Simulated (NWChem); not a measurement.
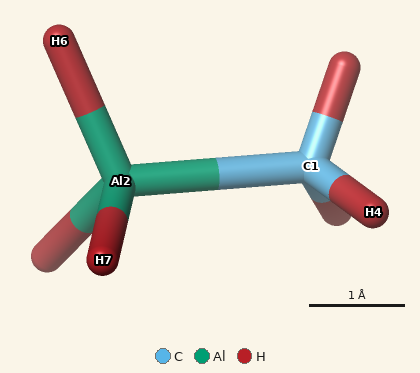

Figure 1. The structure as given in the input (stick view, seen at a tilt; atoms are numbered from 1 in the order of the input). Sticks mark near contacts. Bond lengths as drawn: Al–C 2.05 Å, Al–H 1.63 Å and C–H 1.10 Å.

Energy and gradient calculation, with input and output: CH$_{6}$Al (charge −1)

CH$_{6}$Al, charge −1, computed with B3LYP/6-31G*, RKS (NWChem 7.3.0).

The geometry comes from this level: GFN2-xTB.

## Log
```
Northwest Computational Chemistry Package (NWChem) 7.3.0
             --------------------------------------------------------

           Job information
           ---------------

    nwchem branch   = 7.3.0
    use scalapack   = T
    input           = m1.nw
    prefix          = m1.
    data base       = ./m1.db
    status          = startup
    nproc           =        1

           Memory information
           ------------------

    heap     =     28835840 doubles =      220.0 Mbytes
    stack    =    115343357 doubles =      880.0 Mbytes
    global   =    144179200 doubles =     1100.0 Mbytes (distinct from heap & stack)
    total    =    288358397 doubles =     2200.0 Mbytes
    verify   = yes
    hardfail = no

           Directory information
           ---------------------

  0 permanent = .
  0 scratch   = .

                                NWChem Input Module
                                -------------------

                                       CH6Al
                                       -----

 Scaling coordinates for geometry "geometry" by  1.889725989
 (inverse scale =  0.529177249)

                             Geometry "geometry" -> ""
                             -------------------------

 Output coordinates in angstroms (scale by  1.889725989 to convert to a.u.)

  No.       Tag          Charge          X              Y              Z
 ---- ---------------- ---------- -------------- -------------- --------------
    1 C                    6.0000    -0.18537000     0.11088000    -1.04766000
    2 Al                  13.0000     0.16961000    -0.10193000     0.96304000
    3 H                    1.0000    -0.52181000    -0.81637000    -1.53622000
    4 H                    1.0000     0.70064000     0.43036000    -1.61748000
    5 H                    1.0000    -0.96079000     0.85648000    -1.28101000
    6 H                    1.0000    -0.79566000     0.89968000     1.80655000
    7 H                    1.0000     1.72201000     0.25582000     1.29268000
    8 H                    1.0000    -0.12862000    -1.63493000     1.42011000

      Atomic Mass
      -----------

      C                 12.000000
      Al                26.981540
      H                  1.007825

 Effective nuclear repulsion energy (a.u.)      55.1344916660

            Nuclear Dipole moment (a.u.)
            ----------------------------
        X                 Y               Z
 ---------------- ---------------- ----------------
     2.0947234638    -1.2637920494    11.9396478438

            XYZ format geometry
            -------------------
     8
 geometry
 C                    -0.18537000     0.11088000    -1.04766000
 Al                    0.16961000    -0.10193000     0.96304000
 H                    -0.52181000    -0.81637000    -1.53622000
 H                     0.70064000     0.43036000    -1.61748000
 H                    -0.96079000     0.85648000    -1.28101000
 H                    -0.79566000     0.89968000     1.80655000
 H                     1.72201000     0.25582000     1.29268000
 H                    -0.12862000    -1.63493000     1.42011000

 ==============================================================================
                                internuclear distances
 ------------------------------------------------------------------------------
       center one      |      center two      | atomic units |  angstroms
 ------------------------------------------------------------------------------
    2 Al               |   1 C                |     3.87933  |     2.05285
    3 H                |   1 C                |     2.08014  |     1.10076
    4 H                |   1 C                |     2.08022  |     1.10081
    5 H                |   1 C                |     2.08011  |     1.10075
    6 H                |   2 Al               |     3.07421  |     1.62680
    7 H                |   2 Al               |     3.07427  |     1.62684
    8 H                |   2 Al               |     3.07506  |     1.62725
 ------------------------------------------------------------------------------
                         number of included internuclear distances:          7
 ==============================================================================

 ==============================================================================
                                 internuclear angles
 ------------------------------------------------------------------------------
        center 1       |       center 2       |       center 3       |  degrees
 ------------------------------------------------------------------------------
    2 Al               |   1 C                |   3 H                |   113.59
    2 Al               |   1 C                |   4 H                |   113.45
    2 Al               |   1 C                |   5 H                |   113.56
    3 H                |   1 C                |   4 H                |   105.11
    3 H                |   1 C                |   5 H                |   105.14
    4 H                |   1 C                |   5 H                |   105.11
    1 C                |   2 Al               |   6 H                |   109.96
    1 C                |   2 Al               |   7 H                |   109.92
    1 C                |   2 Al               |   8 H                |   109.94
    6 H                |   2 Al               |   7 H                |   109.01
    6 H                |   2 Al               |   8 H                |   109.00
    7 H                |   2 Al               |   8 H                |   108.97
 ------------------------------------------------------------------------------
                            number of included internuclear angles:         12
 ==============================================================================

 Summary of "ao basis" -> "" (spherical)
 ------------------------------------------------------------------------------
       Tag                 Description            Shells   Functions and Types
 ---------------- ------------------------------  ------  ---------------------
 *                           6-31G*                   on all atoms

                                 NWChem DFT Module
                                 -----------------

                                       CH6Al

                      Basis "ao basis" -> "ao basis" (spherical)
                      -----
  [basis functions not shown]

 Summary of "ao basis" -> "ao basis" (spherical)
 ------------------------------------------------------------------------------
       Tag                 Description            Shells   Functions and Types
 ---------------- ------------------------------  ------  ---------------------
 C                           6-31G*                  6       14   3s2p1d
 Al                          6-31G*                  8       18   4s3p1d
 H                           6-31G*                  2        2   2s

  Caching 1-el integrals
   Time after variat. SCF:      0.2

     ---------------------------------------------
      Total Density - Mulliken Population Analysis
     ---------------------------------------------

    Atom       Charge   Shell Charges
 -----------   ------   -------------------------------------------------------
    1 C    6     6.78   2.00  0.66  1.78  0.80  1.52  0.02
    2 Al  13    12.36   2.00  2.00  5.92  0.62  0.69  0.39  0.66  0.08
    3 H    1     0.91   0.48  0.43
    4 H    1     0.91   0.48  0.43
    5 H    1     0.91   0.48  0.43
    6 H    1     1.38   0.49  0.88
    7 H    1     1.38   0.49  0.88
    8 H    1     1.38   0.49  0.88
   Time prior to 1st pass:      0.2

           Memory utilization after 1st SCF pass:
           Heap Space remaining (MW):        0.00                  62
          Stack Space remaining (MW):      115.34           115342916

   convergence    iter        energy       DeltaE   RMS-Dens  Diis-err    time
 ---------------- ----- ----------------- --------- --------- ---------  ------
 d= 0,ls=0.0,diis     1   -284.1013303419 -3.39D+02  2.56D-02  3.93D-01     1.9
 d= 0,ls=0.0,diis     2   -284.1286992437 -2.74D-02  1.11D-02  2.51D-01     3.3
 d= 0,ls=0.0,diis     3   -284.1641749984 -3.55D-02  2.49D-03  2.31D-02     4.9
 d= 0,ls=0.0,diis     4   -284.1672138466 -3.04D-03  6.78D-04  6.35D-04     6.5
 d= 0,ls=0.0,diis     5   -284.1673348717 -1.21D-04  5.07D-05  5.80D-06     8.0
 d= 0,ls=0.0,diis     6   -284.1673357649 -8.93D-07  6.58D-06  7.91D-08     9.6
 d= 0,ls=0.0,diis     7   -284.1673357782 -1.33D-08  5.44D-07  1.47D-10    11.2
 d= 0,ls=0.0,diis     8   -284.1673357783 -3.84D-11  7.77D-08  4.66D-12    12.7

         Total DFT energy =     -284.167335778256
      One electron energy =     -507.096230805260
           Coulomb energy =      194.346082575682
    Exchange-Corr. energy =      -26.551679214716
 Nuclear repulsion energy =       55.134491666039

 Numeric. integr. density =       26.000000006809

     Total iterative time =     12.5s

     ---------------------------------------------
      Total Density - Mulliken Population Analysis
     ---------------------------------------------

    Atom       Charge   Shell Charges
 -----------   ------   -------------------------------------------------------
    1 C    6     6.66   2.00  0.66  2.07  0.72  1.19  0.02
    2 Al  13    12.93   2.00  2.00  5.96  0.73  1.24  0.31  0.55  0.15
    3 H    1     0.92   0.52  0.39
    4 H    1     0.92   0.52  0.39
    5 H    1     0.92   0.52  0.39
    6 H    1     1.22   0.50  0.72
    7 H    1     1.22   0.50  0.72
    8 H    1     1.22   0.50  0.72

     -------------------------------------------
      Total Density - Lowdin Population Analysis
     -------------------------------------------

    Atom       Charge   Shell Charges
 -----------   ------   -------------------------------------------------------
    1 C    6     6.62   1.99  0.57  1.87  0.49  1.65  0.04
    2 Al  13    13.23   2.00  1.98  5.90  0.57  1.33  0.39  0.83  0.23
    3 H    1     0.90   0.50  0.40
    4 H    1     0.90   0.50  0.40
    5 H    1     0.90   0.50  0.40
    6 H    1     1.15   0.49  0.66
    7 H    1     1.15   0.49  0.66
    8 H    1     1.15   0.49  0.66

                         DFT ENERGY GRADIENTS

    atom               coordinates                        gradient
                 x          y          z           x          y          z
   1 C      -0.350299   0.209533  -1.979790    0.000518  -0.000419   0.003485
   2 Al      0.320516  -0.192620   1.819882    0.001285  -0.000622   0.007130
   3 H      -0.986078  -1.542716  -2.903035    0.000251   0.001875  -0.001271
   4 H       1.324018   0.813262  -3.056594   -0.001927  -0.000338  -0.001075
   5 H      -1.815630   1.618513  -2.420758    0.001038  -0.001091  -0.001695
   6 H      -1.503579   1.700149   3.413884    0.003208  -0.003360  -0.003210
   7 H       3.254127   0.483430   2.442811   -0.005317  -0.001191  -0.001476
   8 H      -0.243057  -3.089570   2.683619    0.000944   0.005147  -0.001888

 Task  times  cpu:       15.8s     wall:       15.8s
 Total times  cpu:       15.8s     wall:       15.8s
```

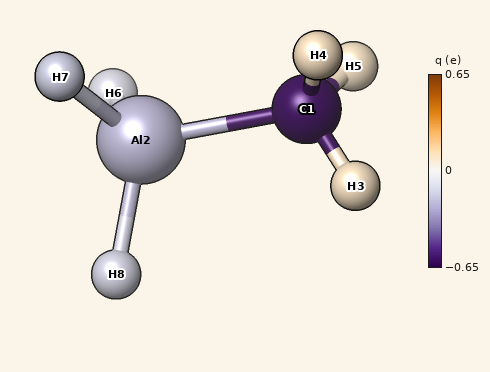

Figure 2. Löwdin charges, as the colour of each atom (ball-and-stick view, seen at a tilt; atoms are numbered from 1 in the order of the input). By element: C −0.62, Al −0.23 and H −0.15 to +0.10 e.

This output came from the following input.

## Input file
```
start m1
title "CH6Al"
memory stack 880 mb heap 220 mb global 1100 mb
charge -1

geometry noautosym nocenter noautoz
   C     -0.185370     0.110880    -1.047660
   Al     0.169610    -0.101930     0.963040
   H     -0.521810    -0.816370    -1.536220
   H      0.700640     0.430360    -1.617480
   H     -0.960790     0.856480    -1.281010
   H     -0.795660     0.899680     1.806550
   H      1.722010     0.255820     1.292680
   H     -0.128620    -1.634930     1.420110
end

basis spherical bse
   * library 6-31G*
end

dft
   xc b3lyp
   mult 1
   grid xfine
   convergence energy 1e-08
   iterations 100
   mulliken
   print low
end

task dft gradient
```

Launch command:
```bash
nwchem m1.nw > m1.out
```

## Results in brief

```json
{"quantity": "outcome", "value": "converged"}
{"quantity": "total energy", "value": "−284.167336 hartree"}
{"quantity": "largest force", "value": "0.374 eV/Å"}
{"quantity": "hardware", "value": "1 thread of Intel Xeon @ 2.90GHz (Ice Lake), 16 GiB of memory available, shared host"}
{"quantity": "wall time", "value": "17 s"}
{"quantity": "peak memory", "value": "0.14 GiB"}
```
